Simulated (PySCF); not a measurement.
C$_{4}$H$_{7}$ClSi

Input

```
{"job": {"kind": "uv", "xc": "PBE0", "basis": "def2-SVPD", "nstates": 8, "ntriplets": 3}, "charge": 0, "multiplicity": 1}
Si    -1.872822    -0.003352    -0.063870
C     -0.106976     0.233665     0.603944
C      0.784417     1.121563    -0.225472
C      1.623220     0.130027    -0.512635
Cl     3.038347    -0.008937    -1.465540
C      0.896477    -0.910349     0.283440
H     -2.519574    -1.058393     0.718783
H     -1.797897    -0.385684    -1.472879
H     -2.601893     1.255738     0.087746
H     -0.115080     0.503467     1.661334
H      0.730521     2.162028    -0.481509
H      1.440659    -1.297317     1.142717
H      0.496214    -1.741971    -0.293785
```

Command:

```sh
OMP_NUM_THREADS=1 python probes_run.py task.json out
```

Geometry: GFN2-xTB.

Computed with PBE0/def2-SVPD, SCF density, gas phase in PySCF.

What will maps of the electron density and electron localisation function show?

C–C (1.33 Å): ρ is about 2.3 e/Å³ halfway; the ELF peaks at about 0.90 between the atoms: a multiple bond.
C–Cl (1.71 Å): the density is about 1.5 e/Å³ at the midpoint; the ELF peaks at about 0.90 between the atoms: a shared electron pair.
C–H (1.07 Å): the density is about 2 e/Å³ at the midpoint; the ELF climbs to about 1 towards the hydrogen, as it does in any bond to H: a covalent bond by its length.
C–C (1.50 Å): ρ at the midpoint is about 1.7 e/Å³; the ELF peaks at about 0.95 between the atoms, as expected for localised, covalent bonding.

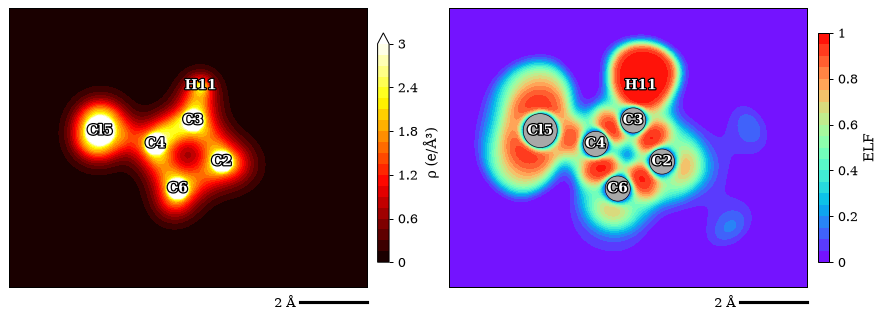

Computed electron density and electron localisation function on the plane of atoms C3, C2 and C6, in this order. Grey discs cover the atomic cores in the ELF map. 

Cost: the TDDFT PBE0/def2-SVPD run behind this (13 atoms in its input) took 54 s (wall time) on one thread of Arm Neoverse N1, with a peak memory of 0.69 GiB. The host was shared with other jobs, which can slow a run.
